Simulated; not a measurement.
# Structure: 1T-GeI₂ monolayer

1T-GeI₂ monolayer; a = 4.208 Å in the plane. Cell and atoms were relaxed with PBE with D4 dispersion.

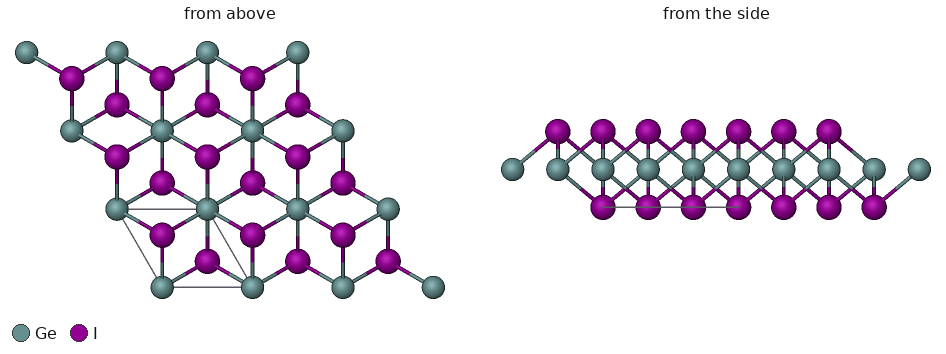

From bottom to top the planes hold I, Ge, I, and the layer measures 3.52 Å from the lowest to the highest nuclei. Each Ge has six I neighbours, 3.00 Å away, at the corners of an octahedron. Each I has three Ge neighbours, 3.00 Å away. Seen from above, the upper and lower neighbours of Ge show at different places, turned by about 60°, which tells the octahedron from a prism.

Cost of the run (cell relaxation, PBE-D4, GeI2, 3 atoms, k-mesh 12×12×1, cutoff 420 eV): 82 s of wall time on 4 threads of Intel Xeon at 2.70GHz, shared host.
